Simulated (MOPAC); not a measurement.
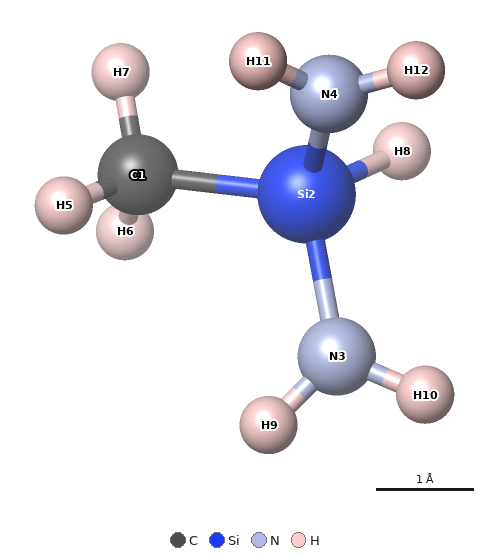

The input geometry (ball-and-stick view, seen at a tilt; atoms are numbered from 1 in the order of the input). Bond lengths as drawn: C–H 1.10 Å, C–Si 1.86 Å, H–N 1.01 Å, H–Si 1.45 Å and N–Si 1.72 Å.

CH₈N₂Si: frequency calculation (part 1 of 3)

CH₈N₂Si, SMILES C[SiH](N)N, computed with PM6, closed shell (MOPAC 23.2.5).

The geometry was optimised with PM6.

Input file (calc.mop)
```
FORCE THERMO(200,600,200) PM6 AUX(PRECISION=6) T=10M THREADS=1

C[SiH](N)N
C -0.734886 1 1.262668 1 -0.461954 1
Si -0.117678 1 -0.307067 1 0.312863 1
N 1.311842 1 0.050797 1 1.190384 1
N -0.051921 1 -1.522562 1 -0.895353 1
H -0.068344 1 1.680835 1 -1.225171 1
H -0.879300 1 2.026535 1 0.320138 1
H -1.715136 1 1.076077 1 -0.931738 1
H -1.035431 1 -0.836048 1 1.305784 1
H 1.903877 1 0.849581 1 1.030406 1
H 1.755238 1 -0.579993 1 1.839681 1
H 0.040037 1 -1.353000 1 -1.883586 1
H 0.041846 1 -2.508392 1 -0.706355 1
```

Command:
```bash
mopac calc.mop
```

Output
```
MOPAC v23.2.5
PM6 CALCULATION RESULTS

 *  PM6        - The PM6 Hamiltonian to be used
 *  FORCE      - FORCE CALCULATION SPECIFIED
 *  THREADS=1  - MULTI-THREADING NOT USED
 *  AUX        - OUTPUT AUXILIARY INFORMATION
 *  THERMO     - THERMODYNAMIC QUANTITIES TO BE CALCULATED
FORCE THERMO(200,600,200) PM6 AUX(PRECISION=6) T=10M THREADS=1

 C[SiH](N)N
   ATOM   CHEMICAL          X               Y               Z
  NUMBER   SYMBOL      (ANGSTROMS)     (ANGSTROMS)     (ANGSTROMS)

     1       C         -0.73488600  *   1.26266800  *  -0.46195400  *
     2      Si         -0.11767800  *  -0.30706700  *   0.31286300  *
     3       N          1.31184200  *   0.05079700  *   1.19038400  *
     4       N         -0.05192100  *  -1.52256200  *  -0.89535300  *
     5       H         -0.06834400  *   1.68083500  *  -1.22517100  *
     6       H         -0.87930000  *   2.02653500  *   0.32013800  *
     7       H         -1.71513600  *   1.07607700  *  -0.93173800  *
     8       H         -1.03543100  *  -0.83604800  *   1.30578400  *
     9       H          1.90387700  *   0.84958100  *   1.03040600  *
    10       H          1.75523800  *  -0.57999300  *   1.83968100  *
    11       H          0.04003700  *  -1.35300000  *  -1.88358600  *
    12       H          0.04184600  *  -2.50839200  *  -0.70635500  *

          CARTESIAN COORDINATES

    NO.       ATOM           X           Y           Z

     1         C         -0.7349      1.2627     -0.4620
     2        Si         -0.1177     -0.3071      0.3129
     3         N          1.3118      0.0508      1.1904
     4         N         -0.0519     -1.5226     -0.8954
     5         H         -0.0683      1.6808     -1.2252
     6         H         -0.8793      2.0265      0.3201
     7         H         -1.7151      1.0761     -0.9317
     8         H         -1.0354     -0.8360      1.3058
     9         H          1.9039      0.8496      1.0304
    10         H          1.7552     -0.5800      1.8397
    11         H          0.0400     -1.3530     -1.8836
    12         H          0.0418     -2.5084     -0.7064

           Empirical Formula: C H8 N2 Si  =    12 atoms

      MOLECULAR POINT GROUP   :   Cs

      RHF CALCULATION, NO. OF DOUBLY OCCUPIED LEVELS = 13

          HEAT OF FORMATION =     -46.578947 KCALS/MOLE

          CARTESIAN COORDINATE DERIVATIVES

   NUMBER  ATOM         X            Y            Z

     1       C      0.000759    -0.004207     0.002030
     2      Si      0.014559    -0.043015    -0.020926
     3       N      0.015051     0.011074     0.024235
     4       N     -0.025225     0.030513     0.007878
     5       H     -0.006419    -0.011924    -0.013164
     6       H     -0.005085     0.003303     0.012034
     7       H      0.005030     0.013737     0.004413
     8       H     -0.004899    -0.005609    -0.005176
     9       H     -0.017283     0.027264    -0.017809
    10       H      0.004538    -0.010301    -0.001768
    11       H      0.012257     0.000497     0.010133
    12       H      0.006716    -0.011332    -0.001881

 DIPOLE           X         Y         Z       TOTAL
 POINT-CHG.     0.990     0.135    -0.300     1.044
 HYBRID        -0.265     0.665    -1.410     1.581
 SUM            0.725     0.800    -1.710     2.023

          GRADIENT NORM =   0.08867

          MOLECULAR WEIGHT =   76.17

          ROTATIONAL CONSTANTS IN CM(-1)

          A =    0.20281185   B =    0.19038108   C =    0.11266900

           PRINCIPAL MOMENTS OF INERTIA IN UNITS OF 10**(-40)*GRAM-CM**2

          A =      138.0233   B =      147.0354   C =      248.4512

          ORIENTATION OF MOLECULE IN FORCE CALCULATION

    NO.       ATOM         X         Y         Z

     1          C      -1.7205   -0.1219    0.2595
     2         Si       0.1356   -0.1219    0.2595
     3          N       0.6746    1.5063    0.2595
     4          N       0.6811   -1.1631   -0.9895
     5          H      -2.1711    0.2930   -0.6495
     6          H      -2.0881    0.4623    1.1195
     7          H      -2.0848   -1.1562    0.3782
     8          H       0.6923   -0.6931    1.4728
     9          H       0.1292    2.2960   -0.0455
    10          H       1.6265    1.7917    0.4282
    11          H       0.1557   -1.4038   -1.8140
    12          H       1.6248   -1.5080   -1.0713

    FIRST DERIVATIVES WILL BE USED IN THE CALCULATION OF SECOND DERIVATIVES

          ESTIMATED TIME TO COMPLETE CALCULATION =        0.28 SECONDS

    FOR POINT-GROUP Cs   THERE ARE   2 UNIQUE SYMMETRY FUNCTIONS.

 STEP:   1 TIME =     0.01 SECS, INTEGRAL =      0.01 TIME LEFT:    599.99
 STEP:   2 TIME =     0.00 SECS, INTEGRAL =      0.01 TIME LEFT:    599.98
 STEP:   3 TIME =     0.01 SECS, INTEGRAL =      0.02 TIME LEFT:    599.98
 STEP:   4 TIME =     0.00 SECS, INTEGRAL =      0.02 TIME LEFT:    599.97
 STEP:   5 TIME =     0.00 SECS, INTEGRAL =      0.03 TIME LEFT:    599.97
 STEP:   6 TIME =     0.01 SECS, INTEGRAL =      0.04 TIME LEFT:    599.96
 STEP:   7 TIME =     0.01 SECS, INTEGRAL =      0.04 TIME LEFT:    599.95
 STEP:   8 TIME =     0.00 SECS, INTEGRAL =      0.05 TIME LEFT:    599.95
 STEP:   9 TIME =     0.00 SECS, INTEGRAL =      0.05 TIME LEFT:    599.95
 STEP:  10                       INTEGRAL =      0.05 TIME LEFT:    599.95
 STEP:  11                       INTEGRAL =      0.05 TIME LEFT:    599.95
 STEP:  12                       INTEGRAL =      0.05 TIME LEFT:    599.95
 STEP:  13 TIME =     0.01 SECS, INTEGRAL =      0.06 TIME LEFT:    599.94
 STEP:  14 TIME =     0.00 SECS, INTEGRAL =      0.06 TIME LEFT:    599.93
 STEP:  15 TIME =     0.00 SECS, INTEGRAL =      0.07 TIME LEFT:    599.93
 STEP:  16 TIME =     0.01 SECS, INTEGRAL =      0.07 TIME LEFT:    599.92
 STEP:  17 TIME =     0.00 SECS, INTEGRAL =      0.08 TIME LEFT:    599.92
 STEP:  18 TIME =     0.00 SECS, INTEGRAL =      0.08 TIME LEFT:    599.91
 STEP:  19                       INTEGRAL =      0.08 TIME LEFT:    599.91
 STEP:  20                       INTEGRAL =      0.08 TIME LEFT:    599.91
 STEP:  21                       INTEGRAL =      0.08 TIME LEFT:    599.91
 STEP:  22 TIME =     0.01 SECS, INTEGRAL =      0.09 TIME LEFT:    599.91
 STEP:  23 TIME =     0.00 SECS, INTEGRAL =      0.09 TIME LEFT:    599.90
 STEP:  24 TIME =     0.00 SECS, INTEGRAL =      0.10 TIME LEFT:    599.90
 STEP:  25 TIME =     0.01 SECS, INTEGRAL =      0.11 TIME LEFT:    599.89
 STEP:  26 TIME =     0.00 SECS, INTEGRAL =      0.11 TIME LEFT:    599.89
 STEP:  27 TIME =     0.00 SECS, INTEGRAL =      0.11 TIME LEFT:    599.88
 STEP:  28 TIME =     0.01 SECS, INTEGRAL =      0.12 TIME LEFT:    599.88
 STEP:  29 TIME =     0.00 SECS, INTEGRAL =      0.12 TIME LEFT:    599.87
 STEP:  30 TIME =     0.00 SECS, INTEGRAL =      0.13 TIME LEFT:    599.87
 STEP:  31                       INTEGRAL =      0.13 TIME LEFT:    599.87
 STEP:  32                       INTEGRAL =      0.13 TIME LEFT:    599.87
 STEP:  33                       INTEGRAL =      0.13 TIME LEFT:    599.87
 STEP:  34                       INTEGRAL =      0.13 TIME LEFT:    599.87
 STEP:  35                       INTEGRAL =      0.13 TIME LEFT:    599.87
 STEP:  36                       INTEGRAL =      0.13 TIME LEFT:    599.87

(To convert to Hartree/Bohr^2, multiply by (10^(-21) x N x a0^2)/(4.184 x 627.51) =  0.0642)

           FORCE MATRIX IN MILLIDYNES/ANGSTROM

                  C  1      Si  2       N  3       N  4       H  5       H  6
 ------------------------------------------------------------------------------
     C    1   9.810765
    Si    2   2.826316  11.773635
     N    3   0.338991   4.180603  10.109000
     N    4   0.335567   4.180229   0.315652  10.109000
     H    5   3.539514   0.432176   0.039792   0.040374   4.165977
     H    6   3.493851   0.460261   0.040255   0.046649   0.437310   4.120247
     H    7   3.492772   0.459727   0.047031   0.040156   0.437236   0.428485
     H    8   0.197199   2.714146   0.231524   0.233846   0.026955   0.023992
     H    9   0.070400   0.490960   4.002018   0.042195   0.018911   0.016840
     H   10   0.035199   0.490668   3.996296   0.051289   0.004711   0.007093
     H   11   0.069591   0.489936   0.043167   4.002418   0.019085   0.007158
     H   12   0.036131   0.490271   0.049973   3.996403   0.004846   0.007306

                  H  7       H  8       H  9       H 10       H 11       H 12
 ------------------------------------------------------------------------------
     H    7   4.120247
     H    8   0.023910   2.783040
     H    9   0.007061   0.044888   4.556578
     H   10   0.007214   0.024388   0.656615   4.548646
     H   11   0.016873   0.044726   0.015548   0.007686   4.556578
     H   12   0.007102   0.025001   0.007149   0.022850   0.656615   4.548646

          HEAT OF FORMATION =     -46.578947 KCALS/MOLE

          ZERO POINT ENERGY      53.891 KCAL/MOL

         NOTE: SYSTEM IS NOT A GROUND STATE, THEREFORE ZERO POINT
         ENERGY IS NOT MEANINGFULL. ZERO POINT ENERGY PRINTED
         DOES NOT INCLUDE THE  1 IMAGINARY FREQUENCIES

           NORMAL COORDINATE ANALYSIS (Total motion = 1 Angstrom)

   Root No.       1         2         3         4         5         6         7         8

                 1 A"      2 A"      1 A'      2 A'      3 A'      3 A"      4 A"      4 A'

                -396.4     165.2     217.3     260.0     298.4     306.5     559.6     570.0

           1   -0.0001    0.0010    0.0368   -0.0052    0.0031   -0.0031   -0.0004   -0.0088
           2    0.0011   -0.0223    0.0146   -0.0085    0.0071    0.0653    0.0068   -0.0121
           3    0.0009   -0.0102   -0.0277    0.0176   -0.0118    0.0315    0.0033    0.0251
           4    0.0002   -0.0004    0.0386   -0.0033    0.0049    0.0010   -0.0002   -0.0026
           5   -0.0050    0.0075   -0.0020    0.0071   -0.0283   -0.0259    0.0046    0.0007
           6   -0.0025    0.0034    0.0076   -0.0149    0.0573   -0.0142    0.0022   -0.0018
           7   -0.0017    0.0161   -0.0514    0.0010   -0.0072   -0.0452    0.0107   -0.0028
           8   -0.0041    0.0029    0.0261    0.0076   -0.0218   -0.0137   -0.0070    0.0032
           9    0.0155    0.0046    0.0257    0.0058   -0.0559    0.0015   -0.0356   -0.0070
          10    0.0015   -0.0164   -0.0482    0.0013   -0.0056    0.0465   -0.0088   -0.0032
          11    0.0096    0.0042   -0.0392   -0.0095    0.0572   -0.0068   -0.0329    0.0032
          12   -0.0131   -0.0014   -0.0068   -0.0021   -0.0186   -0.0089    0.0164   -0.0072
          13    0.0101    0.0007    0.0900   -0.0469    0.0880   -0.0073    0.0013    0.1756
          14   -0.2273   -0.0265    0.0278   -0.0189    0.0292    0.1107   -0.0162    0.0357
          15   -0.1084   -0.0120   -0.0502    0.0354   -0.0468    0.0544   -0.0081   -0.0573
          16   -0.0159    0.0002    0.0117    0.0144   -0.0383    0.0497   -0.0403   -0.1048
          17    0.2535   -0.0174    0.0309   -0.0198    0.0304    0.0773   -0.0108    0.0231
          18   -0.1733   -0.0129   -0.0538    0.0352   -0.0479    0.0481   -0.0063   -0.0479
          19    0.0031    0.0018    0.0120    0.0143   -0.0413   -0.0549    0.0402   -0.1042
          20    0.0244   -0.0214    0.0230   -0.0137    0.0188    0.0813   -0.0084    0.0156
          21    0.3074   -0.0043   -0.0575    0.0380   -0.0536    0.0306   -0.0036   -0.0516
          22    0.0007   -0.0016    0.0871    0.0124    0.0161    0.0002    0.0019    0.1567
          23   -0.0166    0.0389    0.0077    0.0094   -0.0248   -0.0179   -0.0312    0.0342
          24   -0.0080    0.0184   -0.0091   -0.0182    0.0530   -0.0101   -0.0151   -0.0566
          25   -0.0020    0.1033   -0.0895    0.0909    0.0119   -0.0478   -0.0569    0.0530
          26   -0.0023   -0.0096   -0.0140    0.0025   -0.0684   -0.0465    0.0270    0.0603
          27    0.0208   -0.1806   -0.0122   -0.1627   -0.2089   -0.0801    0.1744    0.0557
          28   -0.0013   -0.0152   -0.0806   -0.0266   -0.0226   -0.0746   -0.0487    0.0150
          29   -0.0051   -0.0052    0.0931   -0.0092    0.0066    0.0304    0.0478   -0.0696
          30    0.0150    0.1999    0.0708    0.1968   -0.0211    0.0864    0.1906    0.0382
          31    0.0016   -0.0956   -0.0908    0.0847    0.0052    0.0545    0.0490    0.0586
          32    0.0147   -0.1543    0.0123    0.1321    0.1994   -0.0970    0.1564   -0.0782
          33   -0.0149    0.1020   -0.0005   -0.1011   -0.0754    0.0191   -0.0866   -0.0097
          34    0.0013    0.0086   -0.0706   -0.0209   -0.0156    0.0700    0.0384    0.0105
          35    0.0087    0.1534   -0.1173   -0.1506    0.0197    0.0902    0.1816    0.0136
          36   -0.0137   -0.1289   -0.0324    0.1303   -0.0209   -0.0259   -0.0804    0.0792

   Root No.       9        10        11        12        13        14        15        16

                 5 A'      5 A"      6 A'      6 A"      7 A'      8 A'      7 A"      9 A'

                 632.1     637.4     697.5     718.9     760.3     811.6     872.2     929.6

           1   -0.0017   -0.0014    0.0785    0.0002   -0.0495   -0.0251    0.0003   -0.0476
           2    0.0016    0.0164    0.0088    0.0331    0.0174    0.0059    0.0017   -0.0073
           3   -0.0016    0.0081   -0.0181    0.0151   -0.0407   -0.0119    0.0021    0.0096
           4   -0.0027    0.0001   -0.0169   -0.0005    0.0199    0.0123   -0.0001    0.0665
           5    0.0010    0.0021   -0.0005    0.0029   -0.0041   -0.0159    0.0063    0.0137
           6   -0.0023    0.0012   -0.0006    0.0016    0.0100    0.0343    0.0029   -0.0223
           7   -0.0099    0.0200   -0.0322   -0.0222   -0.0026   -0.0043    0.0057   -0.0339
           8    0.0183   -0.0066   -0.0234   -0.0106   -0.0207    0.0617   -0.0393   -0.0401
           9    0.0384    0.0090   -0.0101   -0.0021   -0.0059   -0.0155    0.0134   -0.0003
          10   -0.0086   -0.0191   -0.0330    0.0214   -0.0050   -0.0028   -0.0039   -0.0360
          11   -0.0422    0.0025    0.0227   -0.0056    0.0181   -0.0283   -0.0140    0.0237
          12    0.0087   -0.0122    0.0109   -0.0059    0.0109   -0.0579   -0.0398    0.0292
          13   -0.0013    0.0015    0.0025    0.0018   -0.2568   -0.1079   -0.0000   -0.0178
          14    0.0001   -0.0463   -0.0082   -0.0522   -0.0363   -0.0150   -0.0006   -0.0020
          15   -0.0024   -0.0219    0.0134   -0.0245    0.0534    0.0272    0.0011    0.0007
          16   -0.0064   -0.1271    0.1434   -0.1898    0.0345    0.0163    0.0050   -0.0817
          17    0.0032   -0.0462    0.0008   -0.0588   -0.0123   -0.0015    0.0011   -0.0083
          18   -0.0044   -0.0151    0.0223   -0.0208    0.0199    0.0132    0.0049   -0.0143
          19    0.0005    0.1291    0.1358    0.2012    0.0326    0.0121   -0.0042   -0.0817
          20   -0.0001   -0.0313   -0.0099   -0.0393   -0.0045   -0.0043    0.0032    0.0090
          21   -0.0064   -0.0216    0.0171   -0.0252    0.0228    0.0123    0.0013   -0.0067
          22    0.0889    0.0010    0.0012   -0.0011    0.3340   -0.1163   -0.0245   -0.2211
          23    0.0180   -0.0545    0.0007    0.0221    0.0589   -0.0428    0.5672   -0.0469
          24   -0.0330   -0.0252   -0.0055    0.0108   -0.0934    0.0797    0.2709    0.0760
          25    0.0810   -0.0883    0.0660    0.0752   -0.0004    0.0934   -0.0641    0.0421
          26    0.0037   -0.0984    0.0564    0.0517   -0.0023    0.1477   -0.0680    0.0069
          27   -0.1611   -0.0600    0.0402    0.0021    0.0424    0.0640    0.0505   -0.0084
          28    0.0615   -0.0225    0.0073    0.0189   -0.0004    0.0300   -0.0134    0.0068
          29   -0.0651    0.1286   -0.1472   -0.1255   -0.0383   -0.0570    0.0228   -0.1301
          30   -0.1966   -0.0259    0.0184    0.0022    0.0222    0.0219    0.0004   -0.0201
          31    0.0791    0.0935    0.0840   -0.0748    0.0001    0.1033    0.0653    0.0432
          32    0.1236   -0.1045   -0.0644    0.0246   -0.0295   -0.1360    0.0020    0.0065
          33   -0.1028   -0.0324   -0.0204    0.0352    0.0267   -0.0713   -0.0822   -0.0100
          34    0.0495    0.0122    0.0020   -0.0097   -0.0032    0.0238    0.0110   -0.0026
          35    0.2002    0.0543    0.0898   -0.0744    0.0072    0.0180    0.0166    0.0988
          36   -0.0651    0.1168    0.1367   -0.0930    0.0419    0.0590    0.0158    0.0882

   Root No.      17        18        19        20        21        22        23        24

                 8 A"     10 A'      9 A"     11 A'     10 A"     12 A'     13 A'     11 A"

                1013.1    1139.8    1202.9    1241.8    1556.8    1563.9    2180.7    2645.5
```

The MOPAC run behind this (12 atoms in its input) took 0.16 s of wall time on one thread of Arm Neoverse V1. The host was shared with other jobs, which can slow a run.
